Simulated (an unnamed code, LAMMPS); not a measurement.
# Liquid mixture of diglyme and H2O at 300 K (72 atoms): cost and accuracy of settings, part 3 of 4

One fixed geometry of liquid mixture of diglyme and H2O at 300 K (72 atoms) is solved on a ladder of settings. A setting counts as converged where the r.m.s. difference of forces stays under 1 % of the r.m.s. force.

unnamed code; Kohn-Sham DFT, PBE+D3(BJ), PAW (set soft_2), plane waves.

The cell: 18 C, 10 O and 44 H. The network of contacts between molecules at the start is that of the classical potential that made the cell. The density was typed from a rule of thumb and may lie off the real one at this temperature. Only the Γ point is sampled in the main run, in a cell whose shortest periodic width is 9 Å.

So far. Step 7 (Charge -1 (smearing 0.025 eV, spin polarised)): Forces differ from the reference by 50 meV/Å r.m.s., 5.9 % of their size. It took 2.7 times the reference's time (shared host, so rough). The charged cell sits on a uniform background, and 2 levels, counted over both spins, are partly filled, with a moment of 0.87 μB; smearing, self-interaction or a start without moments can each leave the charge so.

### 9. Cutoff 600 eV

A higher cutoff tests whether the basis of the reference is converged. It goes from 420 to 600 eV.

This step: Kohn-Sham DFT, PBE+D3(BJ), PAW (set soft_2), plane waves (unnamed code).

Input file input.yaml:

```yaml
crystal:
  lattice:
    - [9.05042, 0.0, 0.0]
    - [0.0, 9.05042, 0.0]
    - [0.0, 0.0, 9.05042]
  atoms:
    [... the 72 atom lines of step 3 ...]
kpoints:
  mp_grid: { grid: [1, 1, 1] }
hamiltonian:
  xc: pbe
  dispersion: d3bj
scf:
  occupations: { method: fermi_dirac, width: 0.05 }
output:
  forces: true
  stress: true
  populations: true
  dos:
    method: { smearing: { sigma: 0.08 } }
    de: 0.1
    projected: { site_lists: { C: [C], H: [H], O: [O] } }
  eigenvalues: true
basis:
  ecutwfc: "600 eV"
```

The run is started by

```console
> dft run input.yaml --threads 4 --pin off --max-ram 8192MiB --backend cpu --events-out ev --progress --plain --runs-dir out
```

Numbers of over 12 decimals in the logs are rounded to 6 here.

What it wrote:

```text
[...]
Crystal: 72 atoms, lattice volume = 741.321 Å³
Basis set: ecut = 600 eV, 24837 PW (Γ), exchange–correlation on 150×150×150 points (8 copies of the dense FFT grid, shifted against one another)
Bands: 160, of which v1, the nominal top of the filled ones, is band 88 counted from 1 (87 counted from 0)
Symmetry: 1 space group operations
[...]
k-points: 1
[...]
SCF iter   1: F=—  HF=-10889.294166 eV  |F-HF|=—  |Δ(HF+E_count)|=         —  Δρ=5.74e-3  dr2=2.47e-1  ethr=1.77e-3  ⟨swp⟩=6.0  Hψ=739  notcnv=0  defer=18
[...]
SCF iter   8: F=—  HF=-10889.267083 eV  |F-HF|=—  |Δ(HF+E_count)|=   1.93e-7  Δρ=6.80e-6  dr2=3.34e-7  ethr=1.74e-9  ⟨swp⟩=2.0  Hψ=176  notcnv=0  defer=67
SCF iter   9: F=-10889.267083 eV  HF=-10889.267083 eV  |F-HF|=3.62e-8  |Δ(HF+E_count)|=   1.25e-8  Δρ=3.47e-6  dr2=7.58e-8  ethr=5.68e-11  ⟨swp⟩=15.0  Hψ=1004  notcnv=0
SCF 1 converged in 9 iterations: F = -10889.267083 eV  dr2 = 7.58e-8
[...]
SCF converged after 9 iterations
Free energy (F): -10889.267083 eV
[...]
Internal energy: -10889.267083 eV  (E = F + TS)
E sigma→0 (E₀):  -10889.267083 eV
Fermi energy:    1.246639 eV
[...]
Σ components = -10889.267083   (vs F -10889.267083, Δ=0.00e0)
--- Forces (eV/Å), atoms counted from 1 ---
  atom   1  C      0.63381146     1.65749617     0.70090558
  atom   2  O     -0.17482661    -1.25239611    -0.12478065
  atom   3  C     -0.09746822    -0.63810776     0.65859526
  atom   4  C      1.01512764     1.59787970    -1.21636957
[...]
atom  72  H     -0.79581960     0.22146633    -1.03927442
  max |Σ_I F_I| component: 2.56e-4 eV/Å
--- Stress (GPa, compression-positive) ---
        0.447233       0.374118      -0.176257
        0.374118       1.398460       0.682185
       -0.176257       0.682185       0.605381
  P = ⅓ Tr σ = 0.8170 GPa (8.170 kbar)
--- Band table (eV) ---
[...]
--- Löwdin populations: 72 sites ---
  site symbol       q [e]
     0      C      4.2360
     1      O      6.3532
     2      C      4.0444
[...]
71      H      0.6176
  spilling = 0.013689 (of n_electrons = 176.000000)
```

Run time: 6.5 s. Hardware: 4 threads of Arm Neoverse V2, shared host; peak memory 0.99 GiB; 24 s of CPU time.

Forces differ from the reference by 5.8 meV/Å r.m.s., 0.68 % of their size, within a tolerance of 1 %; the energy by -3.4 meV/atom and the pressure by -0.029 GPa. It took 6.5 s and 9 cycles; the reference's time can't be set against it, since the two runs asked for unlike analyses.

### 10. Cutoff 350 eV

The basis is cut, and this run measures the price in accuracy. It goes from 420 to 350 eV.

Edit input.yaml of step 9 so:

```diff
@@ -17,3 +17,3 @@
   stress: true
-  populations: true
+  populations: intrinsic
   dos:
@@ -24,2 +24,2 @@
 basis:
-  ecutwfc: "600 eV"
+  ecutwfc: "350 eV"
```

What it wrote:

```text
Warning: basis.ecutwfc = 350 eV is below the records' recommended 420 eV, and the density's cutoff is lower with it unless basis.ecutrho_ratio is high enough to keep the records' density cutoff: compare with a run at a higher cutoff
[...]
Crystal: 72 atoms, lattice volume = 741.321 Å³
Basis set: ecut = 350 eV, 11067 PW (Γ), exchange–correlation on 120×120×120 points (8 copies of the dense FFT grid, shifted against one another)
Bands: 160, of which v1, the nominal top of the filled ones, is band 88 counted from 1 (87 counted from 0)
Symmetry: 1 space group operations
[...]
k-points: 1
[...]
SCF iter   1: F=—  HF=-10887.341127 eV  |F-HF|=—  |Δ(HF+E_count)|=         —  Δρ=6.15e-3  dr2=2.32e-1  ethr=1.77e-3  ⟨swp⟩=6.0  Hψ=738  notcnv=0  defer=17
[...]
SCF iter   8: F=—  HF=-10887.334004 eV  |F-HF|=—  |Δ(HF+E_count)|=   1.31e-6  Δρ=5.54e-6  dr2=2.64e-7  ethr=3.22e-9  ⟨swp⟩=2.0  Hψ=181  notcnv=0  defer=67
SCF iter   9: F=-10887.334004 eV  HF=-10887.334004 eV  |F-HF|=2.88e-8  |Δ(HF+E_count)|=   2.55e-8  Δρ=3.18e-6  dr2=6.83e-8  ethr=5.68e-11  ⟨swp⟩=14.0  Hψ=973  notcnv=0
SCF 1 converged in 9 iterations: F = -10887.334004 eV  dr2 = 6.83e-8
[...]
SCF converged after 9 iterations
Free energy (F): -10887.334004 eV
[...]
Internal energy: -10887.334004 eV  (E = F + TS)
E sigma→0 (E₀):  -10887.334004 eV
Fermi energy:    1.248324 eV
[...]
Σ components = -10887.334004   (vs F -10887.334004, Δ=0.00e0)
--- Forces (eV/Å), atoms counted from 1 ---
  atom   1  C      0.61303061     1.71849502     0.71894444
  atom   2  O     -0.17436153    -1.26857604    -0.12643674
  atom   3  C     -0.07639790    -0.68466214     0.71184920
  atom   4  C      1.04543700     1.61449828    -1.28662891
[...]
atom  72  H     -0.79042496     0.21026545    -1.00785619
  max |Σ_I F_I| component: 4.38e-4 eV/Å
--- Stress (GPa, compression-positive) ---
        0.640306       0.379838      -0.125284
        0.379838       1.581480       0.693946
       -0.125284       0.693945       0.729819
  P = ⅓ Tr σ = 0.9839 GPa (9.839 kbar)
--- Band table (eV) ---
[...]
--- intrinsic populations: 72 sites ---
  site symbol       q [e]
     0      C      4.3143
     1      O      6.3996
     2      C      4.1035
[...]
71      H      0.6250
  spilling = -0.000000 (of n_electrons = 176.000000)
```

Elapsed: 2.9 s, on 4 threads; peak memory 0.61 GiB; 11 s of CPU time.

The program notes that the cutoff lies under the one recommended for these potentials.

Forces differ from the reference by 24 meV/Å r.m.s., 2.8 % of their size, over a tolerance of 1 %; the energy by +23 meV/atom and the pressure by +0.14 GPa.

### 11. K-mesh 2×2×2

A denser mesh tests the sampling of the Brillouin zone.

input.yaml, the sections that differ from step 10:

```yaml
kpoints:
  mp_grid: { grid: [2, 2, 2] }
output:
  forces: true
  stress: true
  populations: true
  dos:
    method: { smearing: { sigma: 0.08 } }
    de: 0.1
    projected: { site_lists: { C: [C], H: [H], O: [O] } }
  eigenvalues: true
# crystal, hamiltonian, scf: as in step 10
# basis: removed
```

What it wrote:

```text
[...]
Crystal: 72 atoms, lattice volume = 741.321 Å³
Basis set: ecut = 420 eV, 14411 PW (Γ), exchange–correlation on 128×128×128 points (8 copies of the dense FFT grid, shifted against one another)
Bands: 160, of which v1, the nominal top of the filled ones, is band 88 counted from 1 (87 counted from 0)
Symmetry: 1 space group operations
[...]
k-points: 8
[...]
SCF iter   1: F=—  HF=-10889.074415 eV  |F-HF|=—  |Δ(HF+E_count)|=         —  Δρ=5.64e-3  dr2=2.45e-1  ethr=1.77e-3  ⟨swp⟩=6.0  Hψ=5918  notcnv=0  defer=113
[...]
SCF iter   8: F=—  HF=-10889.048932 eV  |F-HF|=—  |Δ(HF+E_count)|=   4.62e-7  Δρ=6.81e-6  dr2=3.35e-7  ethr=1.73e-9  ⟨swp⟩=2.0  Hψ=1411  notcnv=0  defer=525
SCF iter   9: F=-10889.048932 eV  HF=-10889.048932 eV  |F-HF|=3.86e-8  |Δ(HF+E_count)|=   1.38e-8  Δρ=3.47e-6  dr2=7.56e-8  ethr=5.68e-11  ⟨swp⟩=15.2  Hψ=7985  notcnv=0
SCF 1 converged in 9 iterations: F = -10889.048932 eV  dr2 = 7.56e-8
[...]
SCF converged after 9 iterations
Free energy (F): -10889.048932 eV
[...]
Internal energy: -10889.048932 eV  (E = F + TS)
E sigma→0 (E₀):  -10889.048932 eV
Fermi energy:    1.290851 eV
[...]
Σ components = -10889.048932   (vs F -10889.048932, Δ=0.00e0)
--- Forces (eV/Å), atoms counted from 1 ---
  atom   1  C      0.63166612     1.66621536     0.69910716
  atom   2  O     -0.17667831    -1.25587430    -0.12802907
  atom   3  C     -0.09578270    -0.64721842     0.66295899
  atom   4  C      1.02286358     1.59699512    -1.23769169
[...]
atom  72  H     -0.79311049     0.21634493    -1.02295476
  max |Σ_I F_I| component: 2.66e-4 eV/Å
--- Stress (GPa, compression-positive) ---
        0.495224       0.378906      -0.160353
        0.378906       1.416061       0.684671
       -0.160353       0.684670       0.636076
  P = ⅓ Tr σ = 0.8491 GPa (8.491 kbar)
--- Band table (eV; the first three rows and the last of 8) ---
[...]
--- Löwdin populations: 72 sites ---
  site symbol       q [e]
     0      C      4.2361
     1      O      6.3537
     2      C      4.0442
[...]
71      H      0.6176
  spilling = 0.013669 (of n_electrons = 176.000000)
```

It took 27 s on 4 threads; peak memory 2.7 GiB; 1.8 min of CPU time.

Forces differ from the reference by 12 meV/Å r.m.s., 1.4 % of their size, over a tolerance of 1 %; the energy by -0.41 meV/atom and the gap by -0.048 eV. It took 27 s and 9 cycles; the reference's time can't be set against it, since the two runs asked for unlike analyses. This is the tighter run, so the reference isn't converged in this setting (nor is this run shown to be).

### 12. With total_charge = 1

Changed here: total_charge = 1.

input.yaml, the sections that differ from step 11:

```yaml
kpoints:
  mp_grid: { grid: [1, 1, 1] }
output:
  forces: true
  stress: true
  populations: true
  dos:
    method: { smearing: { sigma: 0.15 } }
    de: 0.1
    projected: { site_lists: { C: [C], H: [H], O: [O] } }
  eigenvalues: true
total_charge: 1
# crystal, hamiltonian, scf: as in step 11
```

What it wrote:

```text
[...]
Crystal: 72 atoms, lattice volume = 741.321 Å³
Basis set: ecut = 420 eV, 14411 PW (Γ), exchange–correlation on 128×128×128 points (8 copies of the dense FFT grid, shifted against one another)
Bands: 160, of which v1, the nominal top of the filled ones, is band 88 counted from 1 (87 counted from 0)
Symmetry: 1 space group operations
[...]
k-points: 1
[...]
SCF iter   1: F=—  HF=-10888.170113 eV  |F-HF|=—  |Δ(HF+E_count)|=         —  Δρ=1.15e-2  dr2=1.54e0  ethr=1.77e-3  ⟨swp⟩=6.0  Hψ=739  notcnv=0  defer=18
[...]
SCF iter  13: F=—  HF=-10887.902345 eV  |F-HF|=—  |Δ(HF+E_count)|=   7.30e-8  Δρ=4.37e-6  dr2=1.38e-7  ethr=4.00e-10  ⟨swp⟩=2.0  Hψ=158  notcnv=0  defer=67
SCF iter  14: F=-10887.902345 eV  HF=-10887.902345 eV  |F-HF|=1.97e-8  |Δ(HF+E_count)|=   6.67e-9  Δρ=2.24e-6  dr2=3.73e-8  ethr=5.71e-11  ⟨swp⟩=14.0  Hψ=984  notcnv=0
SCF 1 converged in 14 iterations: F = -10887.902345 eV  dr2 = 3.73e-8
[...]
SCF converged after 14 iterations
Free energy (F): -10887.902345 eV
[...]
Internal energy: -10887.764264 eV  (E = F + TS)
E sigma→0 (E₀):  -10887.833304 eV
Entropy (-TS):   -0.138081 eV (-1.918 meV/atom)
Fermi energy:    -1.299027 eV
[...]
Σ components = -10887.902345   (vs F -10887.902345, Δ=0.00e0)
--- Forces (eV/Å), atoms counted from 1 ---
  atom   1  C      0.74436000     1.65171263     0.60839595
  atom   2  O     -0.38695430    -1.29364871    -0.06116568
  atom   3  C     -0.02920823    -0.50390765     0.33927870
  atom   4  C      1.16256716     1.38156790    -1.00148837
[...]
atom  72  H     -0.72153792     0.26161242    -0.97410684
  max |Σ_I F_I| component: 1.89e-4 eV/Å
--- Stress (GPa, compression-positive) ---
        0.686006       0.420122      -0.068496
        0.420122       1.677720       0.669879
       -0.068496       0.669879       0.816730
  P = ⅓ Tr σ = 1.0602 GPa (10.602 kbar)
--- Band table (eV) ---
[...]
--- Löwdin populations: 72 sites ---
  site symbol       q [e]
     0      C      4.2284
     1      O      6.3063
     2      C      4.0365
[...]
71      H      0.6106
  spilling = 0.013735 (of n_electrons = 175.000000)
```

Run time: 4.8 s. Hardware: 4 threads; peak memory 0.71 GiB.

Forces differ from the reference by 69 meV/Å r.m.s., 8.1 % of their size.

### 13. The ladder side by side

Differences are against the plane-wave reference (Kohn-Sham DFT, PBE+D3(BJ), PAW (set soft_2), plane waves), whose r.m.s. force component is 0.855 eV/Å. Energies are set beside the reference only for runs with its functional, potentials and electron count. The program adds a Pulay correction for the finite basis to its stress, so pressure follows the cutoff otherwise than in a code without one. Times are for 4 threads of Arm Neoverse V2, shared host. The reference's time includes grids, which some other runs skip.

| run | Δ force, r.m.s. (meV/Å) | share of r.m.s. force (%) | Δ energy (meV/atom) | Δ pressure (GPa) | Δ gap (eV) | cycles | time | host memory (GiB) |
| --- | --- | --- | --- | --- | --- | --- | --- | --- |
| reference | - | - | - | - | - | 9 | 4.1 s | 0.70 |
| own harder PAW set (930 eV) | 9.59 | 1.12 | - | 0.0189 | 0.0037 | 12 | 14 s | 2.0 |
| functional LDA (no dispersion) | 288 | 33.7 | - | -1.71 | -0.264 | 10 | 3.7 s | 0.63 |
| support functions low | 6.52 | 0.763 | -4.24 | -0.0367 | 0.0013 | 11 | 50 s | 1.6 |
| charge -1 (smearing 0.025 eV, spin polarised) | 50.1 | 5.86 | - | - | - | 16 | 11 s | 1.0 |
| dispersion off | 4.49 | 0.526 | - | 0.655 | 0 | 9 | 3.9 s | 0.7 |
| cutoff 600 eV | 5.78 | 0.676 | -3.44 | -0.0289 | 7.0e-4 | 9 | 6.5 s | 0.99 |
| cutoff 350 eV | 24.1 | 2.82 | 23.4 | 0.138 | -0.004 | 9 | 2.9 s | 0.61 |
| k-mesh 2×2×2 | 11.7 | 1.37 | -0.407 | 0.0032 | -0.0482 | 9 | 27 s | 2.7 |
| total_charge = 1 | 69.2 | 8.09 | - | - | - | 14 | 4.8 s | 0.71 |

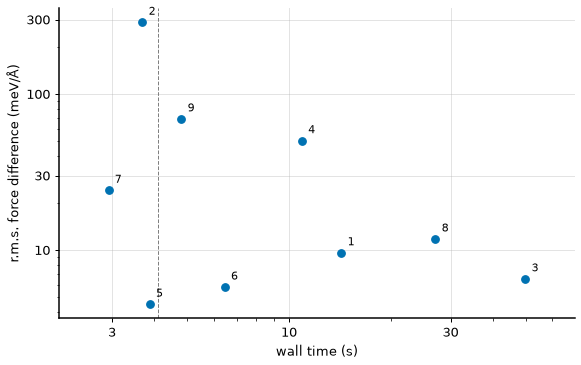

Force difference from the reference against wall time; the dashed line marks the reference's time. Points: 1 own harder PAW set (930 eV); 2 functional LDA (no dispersion); 3 support functions low; 4 charge -1 (smearing 0.025 eV, spin polarised); 5 dispersion off; 6 cutoff 600 eV; 7 cutoff 350 eV; 8 k-mesh 2×2×2; 9 total_charge = 1.

### 14. What the reference run shows

With the settings judged, the reference run is read for its physics.

Length of the force by element:

| element | coordination | atoms | mean length of the force (eV/Å) | spread | least | most |
| --- | --- | --- | --- | --- | --- | --- |
| C | all | 18 | 2.08 | 0.671 | 0.932 | 3.59 |
| H | all | 44 | 0.977 | 0.573 | 0.136 | 2.92 |
| O | all | 10 | 1.15 | 0.399 | 0.418 | 1.68 |

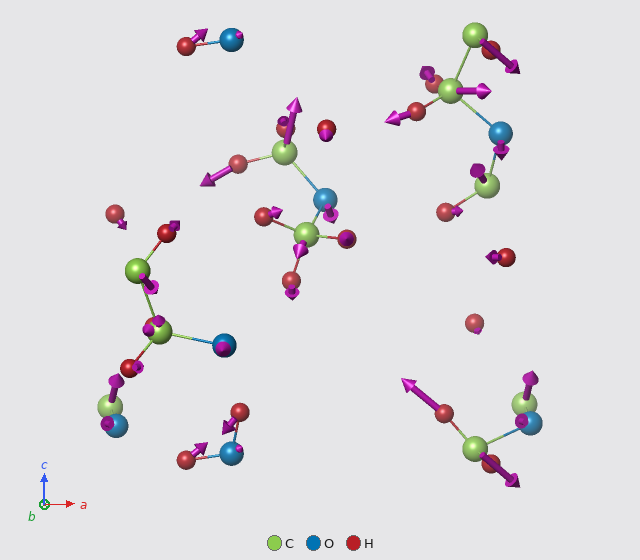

Forces as arrows; the longest in the cell is 3.59 eV/Å. Drawn is a slice 4 Å thick, seen along the normal of the ac plane. Bonds to atoms that aren't drawn are left out.

Löwdin charges by element (they lack the spilled electrons, 0.033 e an atom on average):

| element | coordination | atoms | mean charge (e) | spread | least | most |
| --- | --- | --- | --- | --- | --- | --- |
| C | all | 18 | -0.119 | 0.0815 | -0.236 | -0.0444 |
| H | all | 44 | 0.191 | 0.0461 | 0.140 | 0.388 |
| O | all | 10 | -0.386 | 0.123 | -0.753 | -0.325 |

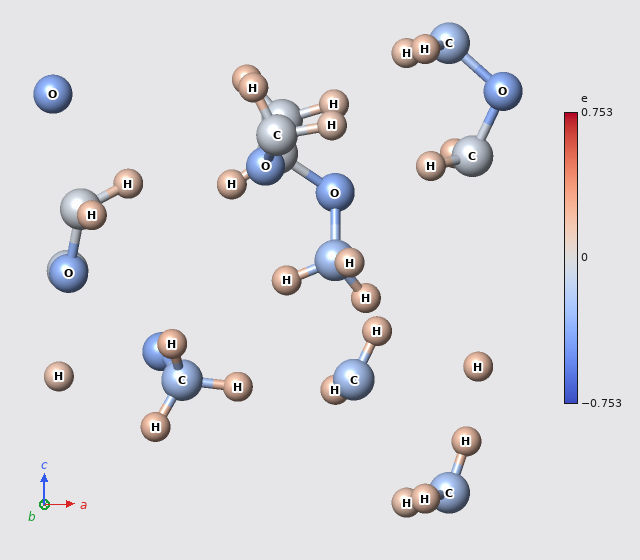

Atoms coloured by Löwdin charge. Drawn is a slice 4 Å thick, seen along the normal of the ac plane. Bonds to atoms that aren't drawn are left out.

States in the cell by windows of 1 eV, zero at the Fermi level; the larger projections on atomic orbitals stand beside the total:

| from (eV) | to (eV) | total | C p | H s | O p | C s |
| --- | --- | --- | --- | --- | --- | --- |
| -14 | -13 | 10.6 | 1.2 | 3.0 | 1.3 | 4.2 |
| -13 | -12 | 4.9 | 1.0 | 1.4 | 0.4 | 1.5 |
| -12 | -11 | 8.5 | 2.2 | 2.3 | 1.0 | 2.2 |
| -11 | -10 | 0.0 | 0.0 | 0.0 | 0.0 | 0.0 |
| -10 | -9 | 11.9 | 6.2 | 2.2 | 3.1 | 0.2 |
| -9 | -8 | 20.6 | 10.1 | 3.8 | 6.0 | 0.2 |
| -8 | -7 | 18.3 | 8.8 | 4.1 | 4.7 | 0.3 |
| -7 | -6 | 15.4 | 8.6 | 4.5 | 1.9 | 0.2 |
| -6 | -5 | 14.5 | 7.3 | 4.3 | 2.5 | 0.1 |
| -5 | -4 | 17.0 | 4.4 | 3.2 | 8.1 | 0.1 |
| -4 | -3 | 5.1 | 0.7 | 0.7 | 3.4 | 0.0 |
| -3 | -2 | 17.2 | 1.5 | 2.6 | 12.8 | 0.1 |
| -2 | 2 | 0.0 | 0.0 | 0.0 | 0.0 | 0.0 |
| 2 | 3 | 4.5 | 0.8 | 1.5 | 0.1 | 0.6 |
| 3 | 4 | 13.8 | 3.6 | 3.7 | 0.6 | 1.0 |
| 4 | 5 | 18.9 | 4.1 | 5.3 | 0.8 | 1.5 |

Between -24 and -14 eV lie 32 more states.

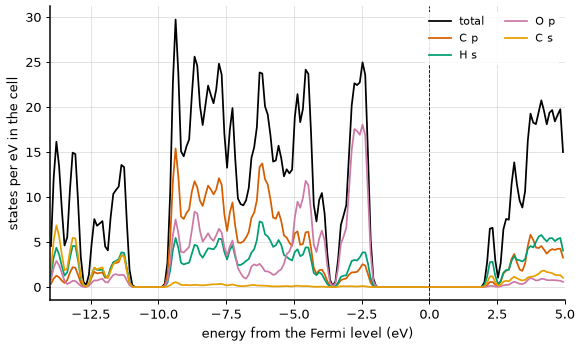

Total and projected density of states, with the broadening of the input.

The levels nearest the highest filled one (over half full), pooled over k-points and spins:

| level less the highest filled one (eV) | occupation |
| --- | --- |
| -0.400 | 2 |
| -0.307 | 2 |
| -0.199 | 2 |
| -0.130 | 2 |
| -0.0638 | 2 |
| 0 | 2 |
| 4.59 | 0 |
| 5.09 | 0 |
| 5.37 | 0 |
| 5.46 | 0 |
| 5.67 | 0 |
| 5.91 | 0 |

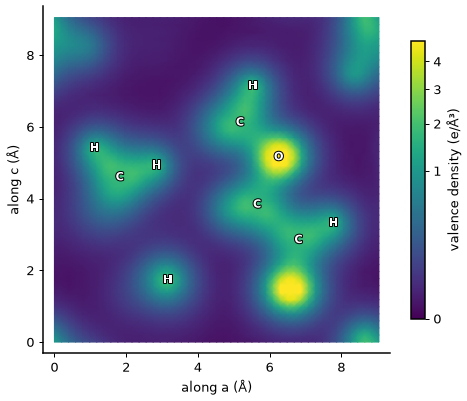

Valence density in the ac plane at fractional y = 0.532, with atoms of C and O and H within 0.2 Å of it. It is the smooth field of the valence electrons, not physical close to the nuclei. The map starts off the cell's origin, so that atoms lie inside it. The colour scale is stretched toward low values.

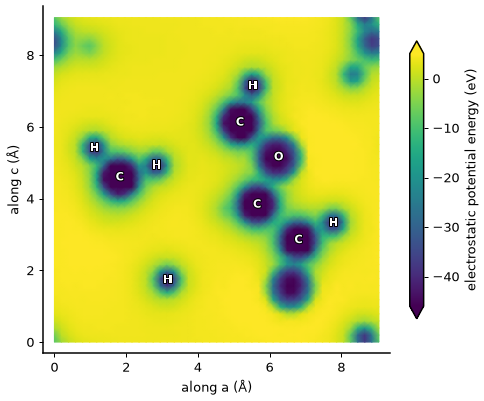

Electrostatic potential energy in the ac plane at fractional y = 0.532, with atoms of C and O and H within 0.2 Å of it. With pseudopotentials it is smooth inside the atoms' cores, unlike the true potential. The map starts off the cell's origin, so that atoms lie inside it.

Mean Löwdin charges: C -0.12, H +0.19, O -0.39 e (they miss 1.4 % of the electrons, so they add up to more than the cell's charge). The largest share in the top eV of filled states is O p (75 % of the projected weight), and in the lowest eV of empty states H s (42 % of the projected weight).

(Continued in part 4 of 4.)

[Logs are printed without paths, hosts, clocks, repeated set-up lines and the standing remarks that a program may print on its own settings, such as how far it seeks lower states.]

[Hosts, paths, dates, database ids (printed as entryN), source tags and the programs' standing remarks are cut or masked in the printed files.]
